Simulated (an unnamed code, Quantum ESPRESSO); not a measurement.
# Band edges of 1T-GeI2, 1 layer under strain, part 2 of 2

Aim: band edges, gap and stiffness of 1T-GeI2, 1 layer under biaxial strain.

Quantum ESPRESSO 7.5; plane-wave DFT, PBE, GBRV ultrasoft pseudopotentials; geometry by the unnamed code with PAW datasets.

So far: Starting point; Relaxation with the unnamed code.

## Step 3: Running the series

Under ESM bc1 levels count from the vacuum, or from the mean of the two vacuum levels where the sheet has a dipole, so band edges at unlike strains can be compared.

Level of this step: plane-wave DFT, PBE, GBRV ultrasoft pseudopotentials (Quantum ESPRESSO 7.5).

Contents of run.py:

```python
import json
import numpy as np
from ase import Atoms
from ase.calculators.espresso import Espresso, EspressoProfile

profile = EspressoProfile(command='mpirun -n 4 pw.x -nk 4', pseudo_dir='../pseudo')
pseudopotentials = {'Ge': 'ge_pbe_v1.4.uspp.F.UPF', 'I': 'i_pbe_v1.uspp.F.UPF'}
system = {'ecutwfc': 40, 'ecutrho': 200, 'occupations': 'smearing', 'smearing': 'fd', 'degauss': 0.002}


def calculator(name, kpts, **extra):
    data = dict(control=dict(tprnfor=True, verbosity='high', disk_io='none'),
                system=system | extra,
                electrons=dict(conv_thr=1e-09, mixing_beta=0.4, mixing_mode='plain',
                               electron_maxstep=100))
    return Espresso(profile=profile, directory=name, pseudopotentials=pseudopotentials, kpts=kpts, input_data=data)


def centre(atoms):
    z = atoms.positions[:, 2]
    atoms.positions[:, 2] -= (z.max() + z.min()) / 2  # ESM wants the slab about z = 0
    return atoms

sheet = Atoms(
    ['I', 'Ge', 'I'],
    scaled_positions=[
        [0.6666666667, 0.3333333333, 0.3962846358],
        [0.0000000000, 0.0000000000, 0.5000001575],
        [0.3333333333, 0.6666666667, 0.6037152067]],
    cell=[
        [4.311026947265, 0.000000000000, 0.000000000000],
        [-2.155513473633, 3.733458852731, 0.000000000000],
        [0.000000000000, 0.000000000000, 16.788854382000]],
    pbc=True)

rows = []
for strain in [-0.03, -0.015, 0.0, 0.015, 0.03]:
    atoms = sheet.copy()
    atoms.set_cell(sheet.cell.array * [[1 + strain], [1 + strain], [1]], scale_atoms=True)
    atoms = centre(atoms)
    atoms.calc = calculator(f's{strain:+.3f}', (12, 12, 1), assume_isolated='esm', esm_bc='bc1', nbnd=18)
    energy = atoms.get_potential_energy()
    levels = np.array([atoms.calc.get_eigenvalues(kpt=i) for i in range(len(atoms.calc.get_ibz_k_points()))])
    top, bottom = levels[:, 13].max(), levels[:, 14].min()
    direct = (levels[:, 14] - levels[:, 13]).min()
    rows.append([strain, energy, top, bottom, direct])
    print(f'strain {strain:+.3f}: E = {energy:.5f} eV, valence top {top:.3f}, conduction bottom {bottom:.3f}, '
          f'gap {bottom - top:.3f}, least direct gap {direct:.3f} eV')

x, energy, top, bottom, direct = np.array(rows).T
area = np.linalg.norm(np.cross(*sheet.cell[:2]))
stiffness = np.polyfit(x, energy, 2)[0] / area * 16.0218  # C11 + C12, heights clamped
print(f'valence and conduction edges move by {np.polyfit(x, top, 1)[0]:.2f} and {np.polyfit(x, bottom, 1)[0]:.2f} eV per unit biaxial strain')
print(f'C11 + C12 with clamped heights: {stiffness:.1f} N/m')
json.dump(dict(rows=rows, stiffness=stiffness), open('result.json', 'w'))
```

Launch:

```sh
$ OMP_NUM_THREADS=1 python run.py
```

Log:

```text
strain -0.030: E = -4694.31702 eV, valence top -5.723, conduction bottom -3.594, gap 2.130, least direct gap 2.542 eV
strain -0.015: E = -4694.34660 eV, valence top -5.880, conduction bottom -3.754, gap 2.127, least direct gap 2.555 eV
strain +0.000: E = -4694.35396 eV, valence top -6.023, conduction bottom -3.902, gap 2.121, least direct gap 2.554 eV
strain +0.015: E = -4694.34167 eV, valence top -6.149, conduction bottom -4.041, gap 2.109, least direct gap 2.533 eV
strain +0.030: E = -4694.31175 eV, valence top -6.261, conduction bottom -4.170, gap 2.091, least direct gap 2.507 eV
valence and conduction edges move by -8.96 and -9.59 eV per unit biaxial strain
C11 + C12 with clamped heights: 43.8 N/m
```

The input that ASE wrote for the first run, and its log:

```
&CONTROL
   verbosity        = 'high'
   tprnfor          = .true.
   disk_io          = 'none'
   pseudo_dir       = '../pseudo'
/
&SYSTEM
   nbnd             = 18
   ecutwfc          = 40
   ecutrho          = 200
   occupations      = 'smearing'
   degauss          = 0.002
   smearing         = 'fd'
   assume_isolated  = 'esm'
   esm_bc           = 'bc1'
   ntyp             = 2
   nat              = 3
   ibrav            = 0
/
&ELECTRONS
   electron_maxstep = 100
   conv_thr         = 1e-09
   mixing_mode      = 'plain'
   mixing_beta      = 0.4
/
&IONS
/
&CELL
/
&FCP
/
&RISM
/
ATOMIC_SPECIES
I 126.90447 i_pbe_v1.uspp.F.UPF
Ge 72.63 ge_pbe_v1.4.uspp.F.UPF

K_POINTS automatic
12 12 1  0 0 0

CELL_PARAMETERS angstrom
4.18169613884705 0.00000000000000 0.00000000000000
-2.09084806942401 3.62145508714907 0.00000000000000
0.00000000000000 0.00000000000000 16.78885438200000

ATOMIC_POSITIONS angstrom
I 2.0908480696 1.2071516956 -1.7412608246  
Ge 0.0000000000 0.0000000000 0.0000039664  
I -0.0000000002 2.4143033916 1.7412608246
```

```text
Program PWSCF v.7.5 starts
[citation notice left out]

     Parallel version (MPI & OpenMP), running on       4 processor cores
     Number of MPI processes:                 4
     Threads/MPI process:                     1

     MPI processes distributed on     1 nodes
[... 1 line left out ...]

Warning: card &CELL ignored
Warning: card &FCP ignored
Warning: card &RISM ignored

     Current dimensions of program PWSCF are:
     Max number of different atomic species (ntypx) = 10
     Max number of k-points (npk) =  40000
     Max angular momentum in pseudopotentials (lmaxx) =  4
     Message from routine setup:
     using ibrav=0 with symmetry is DISCOURAGED, use correct ibrav instead

     K-points division:     npool     =       4
     Subspace diagonalization in iterative solution of the eigenvalue problem:
     a serial algorithm will be used

     G-vector sticks info
     --------------------
     sticks:   dense  smooth     PW     G-vecs:    dense   smooth      PW
     Sum         859     685    199                81917    58603    9375

     Using Slab Decomposition

     bravais-lattice index     =            0
     lattice parameter (alat)  =       7.9023  a.u.
     unit-cell volume          =    1715.7470 (a.u.)^3
     number of atoms/cell      =            3
     number of atomic types    =            2
     number of electrons       =        28.00
     number of Kohn-Sham states=           18
     kinetic-energy cutoff     =      40.0000  Ry
     charge density cutoff     =     200.0000  Ry
     scf convergence threshold =      1.0E-09
     mixing beta               =       0.4000
     number of iterations used =            8  plain     mixing
     Exchange-correlation=  SLA  PW   PBX  PBC
                           (   1   4   3   4   0   0   0)

     Effective Screening Medium Method
     =================================
     Boundary Conditions: Vacuum-Slab-Vacuum
     total charge in unit cell        =   0.0000
     grid points for fit at edges     =        4

[... 10 lines left out ...]
     PseudoPot. # 1 for I  read from file:
     ../pseudo/i_pbe_v1.uspp.F.UPF
     Pseudo is Ultrasoft + core correction, Zval =  7.0
     Generated by new atomic code, or converted to UPF format
     Using radial grid of  893 points,  6 beta functions with:
                l(1) =   0
                l(2) =   0
                l(3) =   1
                l(4) =   1
                l(5) =   2
                l(6) =   2
     Q(r) pseudized with  8 coefficients,  rinner =    1.500   1.500   1.500
                                                       1.500   1.500

     PseudoPot. # 2 for Ge read from file:
     ../pseudo/ge_pbe_v1.4.uspp.F.UPF
     Pseudo is Ultrasoft + core correction, Zval = 14.0
     Generated by new atomic code, or converted to UPF format
     Using radial grid of  873 points,  6 beta functions with:
                l(1) =   0
[... 595 lines left out ...]

          k = 0.0000 0.0000 0.0000 (  7197 PWs)   bands (ev):

   -29.9302 -29.9302 -29.9265 -29.9253 -29.9253 -18.6199 -17.8461 -12.4247
    -7.4805  -6.8748  -6.8748  -6.6249  -6.6249  -6.2836  -3.5937  -3.0034
    -3.0034  -0.8377

     occupation numbers
     1.0000   1.0000   1.0000   1.0000   1.0000   1.0000   1.0000   1.0000
     1.0000   1.0000   1.0000   1.0000   1.0000   1.0000   0.0000   0.0000
     0.0000   0.0000

[... 144 lines left out ...]

     the Fermi energy is    -4.3275 ev

!    total energy              =    -345.02596764 Ry
     estimated scf accuracy    <          2.2E-10 Ry
     smearing contrib. (-TS)   =      -0.00000000 Ry
     internal energy E=F+TS    =    -345.02596764 Ry

     The total energy is F=E-TS. E is the sum of the following terms:
     one-electron contribution =     381.01499950 Ry
     hartree contribution      =    -182.86408018 Ry
     xc contribution           =    -154.99627488 Ry
     ewald contribution        =    -388.18061208 Ry

     convergence has been achieved in  25 iterations

     negative rho (up, down):  5.504E-05 0.000E+00

     Forces acting on atoms (cartesian axes, Ry/au):

     atom    1 type  1   force =     0.00000000    0.00000000   -0.00963931
     atom    2 type  2   force =     0.00000000   -0.00000000    0.00000000
     atom    3 type  1   force =     0.00000000    0.00000000    0.00963931
     The non-local contrib.  to forces
     atom    1 type  1   force =     0.00000000    0.00000000    0.12140647
     atom    2 type  2   force =     0.00000000   -0.00000000    0.00000000
     atom    3 type  1   force =     0.00000000   -0.00000000   -0.12140647
     The ionic contribution  to forces
     atom    1 type  1   force =    -0.00000000    0.00000000  -31.28615743
     atom    2 type  2   force =    -0.00000000    0.00000000    0.00003390
     atom    3 type  1   force =     0.00000000   -0.00000000   31.28612353
     The local contribution  to forces
     atom    1 type  1   force =    -0.00000000    0.00000000   31.17341664
     atom    2 type  2   force =     0.00000000   -0.00000000   -0.00179159
     atom    3 type  1   force =     0.00000000   -0.00000000  -31.17341801
     The core correction contribution to forces
     atom    1 type  1   force =     0.00000000   -0.00000000   -0.01829886
     atom    2 type  2   force =     0.00000000   -0.00000000   -0.00020757
     atom    3 type  1   force =    -0.00000000    0.00000000    0.01829886
     The Hubbard contrib.    to forces
     atom    1 type  1   force =     0.00000000    0.00000000    0.00000000
     atom    2 type  2   force =     0.00000000    0.00000000    0.00000000
     atom    3 type  1   force =     0.00000000    0.00000000    0.00000000
     The SCF correction term to forces
     atom    1 type  1   force =    -0.00000000   -0.00000000   -0.00002377
     atom    2 type  2   force =     0.00000000    0.00000000    0.00000000
     atom    3 type  1   force =    -0.00000000   -0.00000000    0.00002377

     Total force =     0.013632     Total SCF correction =     0.000034
     Message from routine punch:
     Nothing written, as per user request (disk_io='none')

[... 1 line left out ...]

[... 1 line left out ...]

[... 1 line left out ...]

[... 3 lines left out ...]

[... 1 line left out ...]

[... 2 lines left out ...]

[... 1 line left out ...]

[... 1 line left out ...]

=------------------------------------------------------------------------------=
   JOB DONE.
=------------------------------------------------------------------------------=
```

Read from the output:

- biaxial stiffness: 43.81 N/m

Band edge from the vacuum level against biaxial strain:

```csv
biaxial strain (%),valence top (eV),conduction bottom (eV)
-3.00,-5.72,-3.59
-1.50,-5.88,-3.75
0.00,-6.02,-3.90
1.50,-6.15,-4.04
3.00,-6.26,-4.17
```

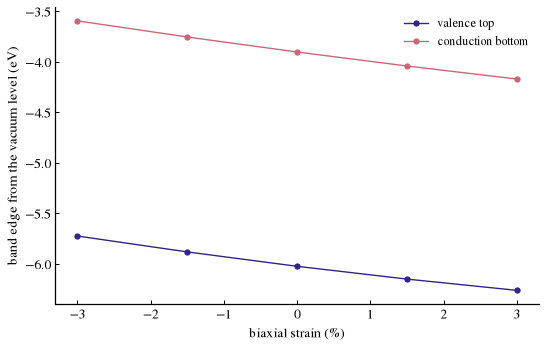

Band edge from the vacuum level against biaxial strain.

Table of gap by biaxial strain:

```csv
biaxial strain (%),on the mesh (eV),least direct (eV)
-3.00,2.13,2.54
-1.50,2.13,2.56
0.00,2.12,2.55
1.50,2.11,2.53
3.00,2.09,2.51
```

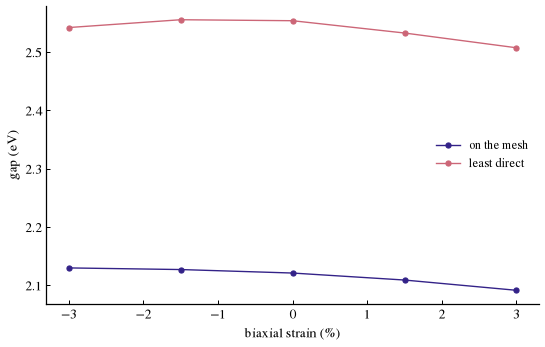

Gap against biaxial strain.

The energy over the lowest by biaxial strain:

```csv
biaxial strain (%),energy over the lowest (meV)
-3.00,36.9
-1.50,7.36
0.00,0
1.50,12.3
3.00,42.2
```

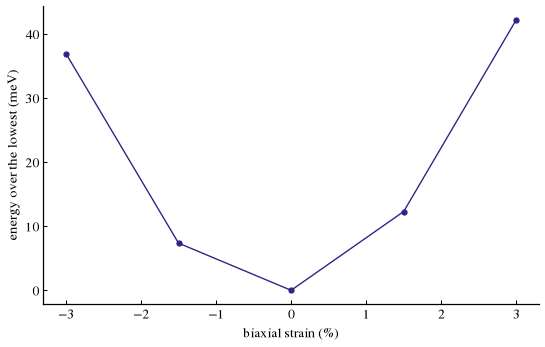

Energy over the lowest against biaxial strain.

## Step 4: Running the series: PBE, SG15 norm-conserving

Level of this step: plane-wave DFT, PBE, SG15 norm-conserving pseudopotentials (Quantum ESPRESSO 7.5).

run.py is the input of step 3 with these lines changed:

```diff
@@ -6,4 +6,4 @@
 profile = EspressoProfile(command='mpirun -n 4 pw.x -nk 4', pseudo_dir='../pseudo')
-pseudopotentials = {'Ge': 'ge_pbe_v1.4.uspp.F.UPF', 'I': 'i_pbe_v1.uspp.F.UPF'}
-system = {'ecutwfc': 40, 'ecutrho': 200, 'occupations': 'smearing', 'smearing': 'fd', 'degauss': 0.002}
+pseudopotentials = {'Ge': 'Ge_ONCV_PBE-1.2.upf', 'I': 'I_ONCV_PBE-1.2.upf'}
+system = {'ecutwfc': 60, 'ecutrho': 240, 'occupations': 'smearing', 'smearing': 'fd', 'degauss': 0.002}
 
@@ -40,7 +40,7 @@
     atoms = centre(atoms)
-    atoms.calc = calculator(f's{strain:+.3f}', (12, 12, 1), assume_isolated='esm', esm_bc='bc1', nbnd=18)
+    atoms.calc = calculator(f's{strain:+.3f}', (12, 12, 1), assume_isolated='esm', esm_bc='bc1', nbnd=28)
     energy = atoms.get_potential_energy()
     levels = np.array([atoms.calc.get_eigenvalues(kpt=i) for i in range(len(atoms.calc.get_ibz_k_points()))])
-    top, bottom = levels[:, 13].max(), levels[:, 14].min()
-    direct = (levels[:, 14] - levels[:, 13]).min()
+    top, bottom = levels[:, 23].max(), levels[:, 24].min()
+    direct = (levels[:, 24] - levels[:, 23]).min()
     rows.append([strain, energy, top, bottom, direct])
```

Launch:

```sh
$ OMP_NUM_THREADS=1 python run.py
```

Log:

```text
strain -0.030: E = -7333.62238 eV, valence top -5.741, conduction bottom -3.609, gap 2.132, least direct gap 2.543 eV
strain -0.015: E = -7333.65404 eV, valence top -5.897, conduction bottom -3.769, gap 2.128, least direct gap 2.556 eV
strain +0.000: E = -7333.66293 eV, valence top -6.039, conduction bottom -3.918, gap 2.121, least direct gap 2.555 eV
strain +0.015: E = -7333.65209 eV, valence top -6.164, conduction bottom -4.056, gap 2.108, least direct gap 2.533 eV
strain +0.030: E = -7333.62351 eV, valence top -6.274, conduction bottom -4.185, gap 2.089, least direct gap 2.506 eV
valence and conduction edges move by -8.89 and -9.60 eV per unit biaxial strain
C11 + C12 with clamped heights: 44.3 N/m
```

Read from the output:

| Quantity | Value |
| --- | --- |
| biaxial stiffness | 44.31 N/m |

Band edge from the vacuum level against biaxial strain:

```csv
biaxial strain (%),valence top (eV),conduction bottom (eV)
-3.00,-5.74,-3.61
-1.50,-5.90,-3.77
0.00,-6.04,-3.92
1.50,-6.16,-4.06
3.00,-6.27,-4.19
```

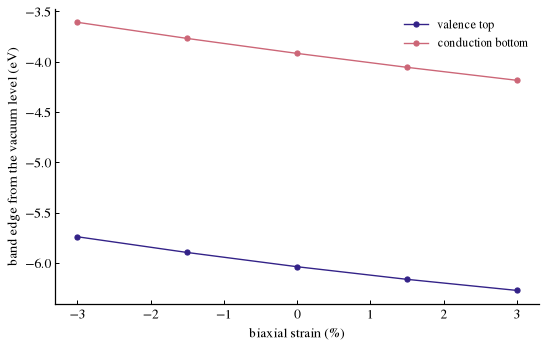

Band edge from the vacuum level, plotted against biaxial strain.

Gap against biaxial strain:

```csv
biaxial strain (%),on the mesh (eV),least direct (eV)
-3.00,2.13,2.54
-1.50,2.13,2.56
0.00,2.12,2.56
1.50,2.11,2.53
3.00,2.09,2.51
```

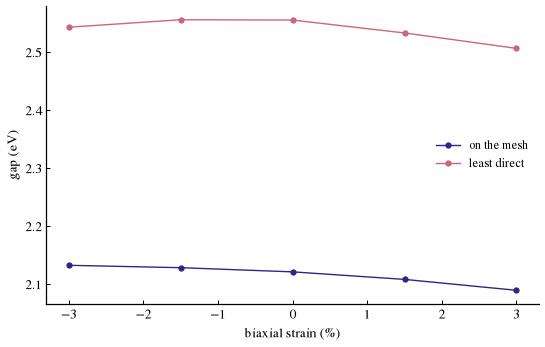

Gap, plotted against biaxial strain.

Table of energy over the lowest by biaxial strain:

```csv
biaxial strain (%),energy over the lowest (meV)
-3.00,40.5
-1.50,8.88
0.00,0
1.50,10.8
3.00,39.4
```

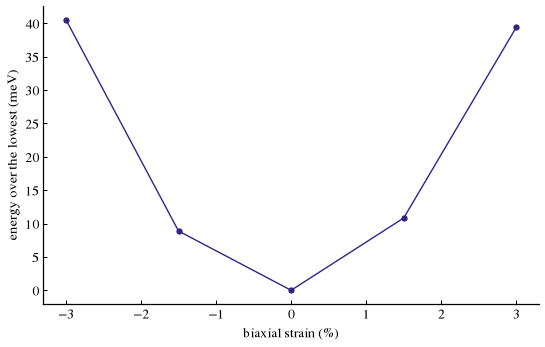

Energy over the lowest, plotted against biaxial strain.

## Step 5: A check by hand

Under equal strain ε in the plane, E = A (C11 + C12) ε². From the points at ±1.5 %: d²E/dε² = (7.36 + 12.29 − 2 × 0.00) meV / 0.015² = 87 eV, and 87/(2 × 16.095 Å²) × 16.02 = 43 N/m.

## Step 6: Results

```
C11 + C12, heights clamped, PBE, GBRV ultrasoft                                   : 44 N/m
gap on the mesh at zero strain, PBE, GBRV ultrasoft                               : 2.12 eV
valence top below the vacuum at zero strain, PBE, GBRV ultrasoft                  : 6.02 eV
shift of the valence top per unit biaxial strain, PBE, GBRV ultrasoft             : -9.0 eV
shift of the conduction bottom per unit biaxial strain, PBE, GBRV ultrasoft       : -9.6 eV
C11 + C12, heights clamped, PBE, SG15 norm-conserving                             : 44 N/m
gap on the mesh at zero strain, PBE, SG15 norm-conserving                         : 2.12 eV
valence top below the vacuum at zero strain, PBE, SG15 norm-conserving            : 6.04 eV
shift of the valence top per unit biaxial strain, PBE, SG15 norm-conserving       : -8.9 eV
shift of the conduction bottom per unit biaxial strain, PBE, SG15 norm-conserving : -9.6 eV
```

What this shows: The sheet's biaxial stiffness comes to 44 N/m and its gap at zero strain to 2.12 eV (PBE, GBRV ultrasoft). From −3 % to +3 % the gap on the mesh goes from 2.13 to 2.09 eV; it is indirect at every strain. Heights are clamped under strain, which makes a sheet with several atomic planes too stiff. Semilocal gaps are too small. Spin-orbit coupling is left out; depending on the atoms that carry the levels of interest, it can split and shift them by tens to hundreds of meV.

[Logs are printed without paths, hosts, clocks, repeated set-up lines and the standing remarks that a program may print on its own settings, such as how far it seeks lower states.]

[Hosts, paths, dates, database ids (printed as entryN), source tags and the programs' standing remarks are cut or masked in the printed files.]

[Maps of the electrostatic potential energy from the unnamed code leave out the sawtooth potential of an applied field or a dipole correction, so their vacuum need not be flat; planar profiles and work functions include it.]
